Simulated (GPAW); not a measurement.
# Eigenchannels: BN in line between two Rh chains

The transmission of BN in line between two Rh chains is taken apart here into eigenchannels, independent ways through the junction (PBE in GPAW, DZP basis). They are numbered by size at each energy, so that one number can stand for different waves at different energies. Both spins are treated alike.

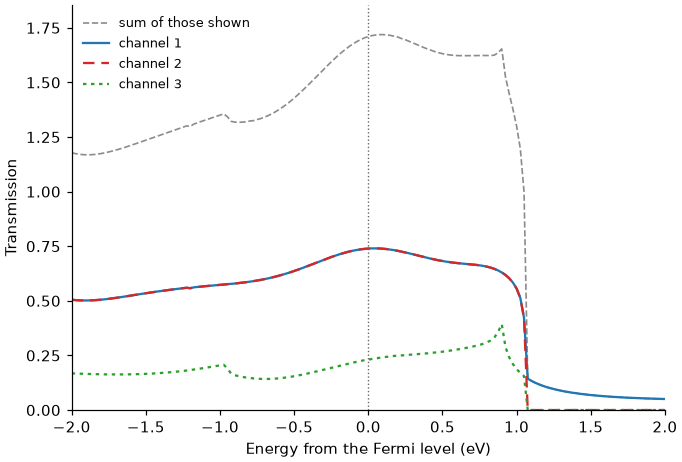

At the Fermi level channel 1, channel 2 and channel 3 pass 0.74, 0.74 and 0.23 of an electron wave for each spin. In this window channel 2 passes more than a tenth only up to 1.05 eV. The leads are straight, evenly spaced chains, which a free chain of such atoms needn't be.

Values given without a source come from calculations.

The run (GPAW, transmission, PBE, LCAO, BRh16N, 18 atoms, k-mesh 1×1×2, basis dzp, transverse mesh 1×1) took 9.1 min on 1 thread of Arm Neoverse V1, shared host.
